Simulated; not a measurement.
## Single-point calculation, with input and output: AlSe3

AlSe3 (Pm-3m, 4 atoms in the cell), computed with DFT, PBE, plane waves, PAW.

The structure was made by swapping elements on the sites of another compound; it need not be a known phase. The run did not end well.

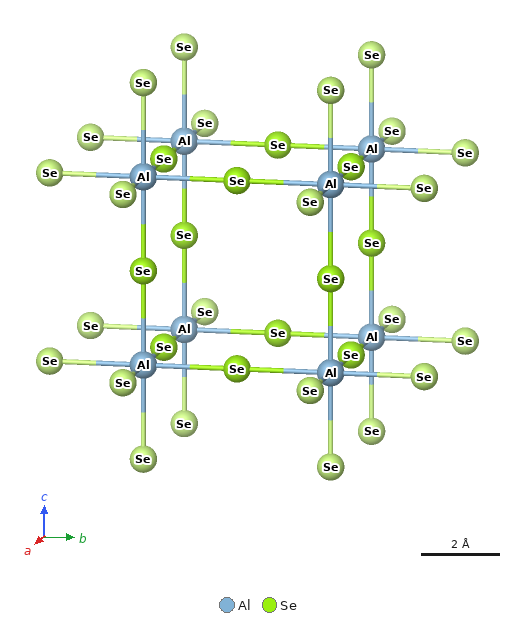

**Figure 1.** The input geometry (ball-and-stick view of the cell of the calculation, seen slightly off an axis; neighbours outside the cell are drawn fainter). Near neighbours in the crystal (not all of them lie inside the picture): Al has 6 Se at 2.47 Å; Se has 2 Al at 2.47 Å.

**What the run reported**

| quantity | value |
| --- | --- |
| outcome | stopped at the time limit |
| space group (tolerance 0.01 Å) | Pm-3m (221) |
| hardware | 1 thread of Intel Xeon (Granite Rapids), 192 GiB of memory available, shared host |
| wall time | 55 s |
| peak memory | 1.4 GiB |

Settings chosen away from the usual ones: crystal.symmetry set to {"detect": false}. The run was cut off by its time limit, so the output is incomplete.

**The input**
```yaml
crystal:
  lattice:
    - [4.9305693469, 0.0, 0.0]
    - [0.0, 4.9305693469, 0.0]
    - [0.0, 0.0, 4.9305693469]
  atoms:
    - { symbol: Al, position: [0.0, 0.0, 0.0] }
    - { symbol: Se, position: [0.5, 0.0, 0.0] }
    - { symbol: Se, position: [0.0, 0.5, 0.0] }
    - { symbol: Se, position: [0.0, 0.0, 0.5] }
  symmetry: { detect: false }
basis:
  ecutwfc: 420
kpoints:
  mp_grid: { grid: [10, 10, 10] }
hamiltonian:
  xc: pbe
scf:
  occupations: { method: gaussian, width: 0.1 }
output:
  forces: true
  eigenvalues: true
  stress: true
```

Command:
```bash
dft run input.yaml --threads 1 --pin off --max-ram 2560MiB --backend cpu --events-out ev --progress --plain --runs-dir out
```

**Output**
```
Engine: dft, x86_64-unknown-linux-gnu
Pseudopotentials: kind: paw
Pseudopotential: Al, paw, valence charge 3, recommended cutoff 420 eV (normal), Al.paw
Pseudopotential: Se, paw, valence charge 16, recommended cutoff 420 eV (normal), Se.paw
Functional definition: PBE
  parameter kappa = 0.804
  parameter beta = 0.06672455060314922
  exchange = pbe_x(kappa = kappa, mu = beta*pi^2/3)
  correlation = pbe_c(beta = beta)
Crystal: 4 atoms, lattice volume = 119.865 Å³
Basis set: ecut = 420 eV, 2325 PW (Γ), exchange–correlation on 72×72×72 points (8 copies of the dense FFT grid, shifted against one another)
Bands: 31, of which v1, the nominal top of the filled ones, is band 26 counted from 1 (25 counted from 0)
Symmetry: 1 space group operations
k-points: 504 of 1000 (time reversal used)
Non-local potential: Al, projectors of the file, l = 0: 2, l = 1: 2, l = 2: 1
Non-local potential: Se, projectors of the file, l = 0: 2, l = 1: 2, l = 2: 3, l = 3: 1
PAW form: soft (Blöchl's): semilocal exchange-correlation on the pseudo side does not see the compensation charge
PAW one-centre angular grid: Al, 110 points (default); XC on 64 Gauss nodes
PAW one-centre angular grid: Se, 590 points (default); XC on 64 Gauss nodes
Initial density: superposition of atomic densities (neutral atoms: chi_scale 0, normalization atom), corrected by the library's trained network
Initial wavefunctions: pseudopotential atomic-orbital guess
Functional: x = pbe(κ = 0.804, μ = 0.2195149727645171), c = pbe(β = 0.06672455060314922)
SCF iter   1: F=—  HF=-16944.087723 eV  |F-HF|=—  |Δ(HF+E_count)|=         —  Δρ=4.09e-3  dr2=3.48e-2  ethr=1.77e-3  ⟨swp⟩=7.3  Hψ=68064  notcnv=0
preconditioner: auto → LDOS  [metal: Δε(μ)=0.014 eV  Ē_g=9.381 eV  σ=0.100 eV  W_gap=0.08  n_scr=26 (ndim 8)  ℏωp=15.5 eV  f_vac=0.190  D(μ)=5.77/eV (n_scr^D=56)  β→1.0]
SCF iter   2: F=—  HF=-16944.081003 eV  |F-HF|=—  |Δ(HF+E_count)|=   6.72e-3  Δρ=1.10e-3  dr2=1.10e-3  ethr=6.81e-5  ⟨swp⟩=2.0  Hψ=26122  notcnv=0  defer=268
SCF iter   3: F=—  HF=-16944.081582 eV  |F-HF|=—  |Δ(HF+E_count)|=   5.79e-4  Δρ=2.98e-4  dr2=1.44e-4  ethr=2.16e-6  ⟨swp⟩=2.9  Hψ=28925  notcnv=0  defer=268
SCF iter   4: F=—  HF=-16944.081598 eV  |F-HF|=—  |Δ(HF+E_count)|=   1.62e-5  Δρ=1.12e-4  dr2=1.02e-5  ethr=2.82e-7  ⟨swp⟩=2.0  Hψ=28333  notcnv=0  defer=268
SCF iter   5: F=—  HF=-16944.081741 eV  |F-HF|=—  |Δ(HF+E_count)|=   1.43e-4  Δρ=3.36e-5  dr2=1.71e-6  ethr=2.00e-8  ⟨swp⟩=2.0  Hψ=28336  notcnv=0  defer=268
```

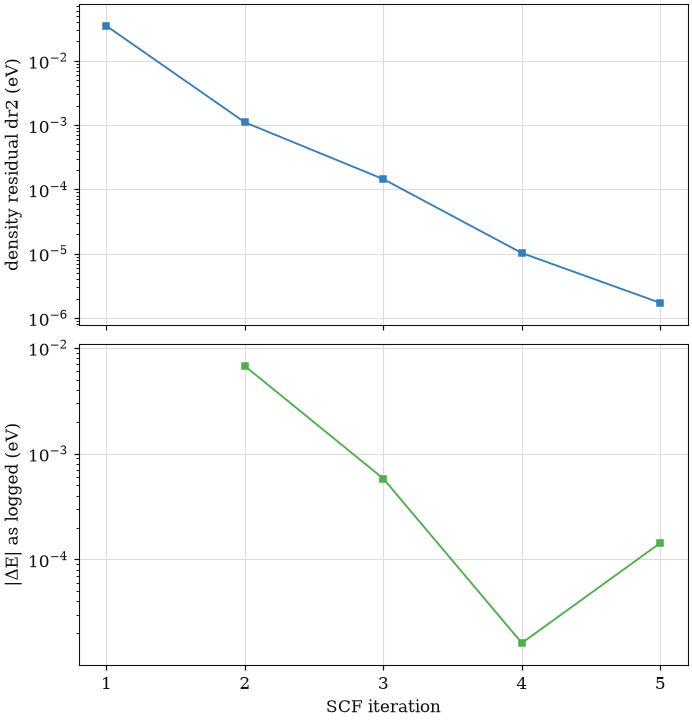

**Figure 2.** Convergence of the self-consistent field: density residual dr2 and size of the energy change against the SCF iteration. The run ended after 5 iterations.
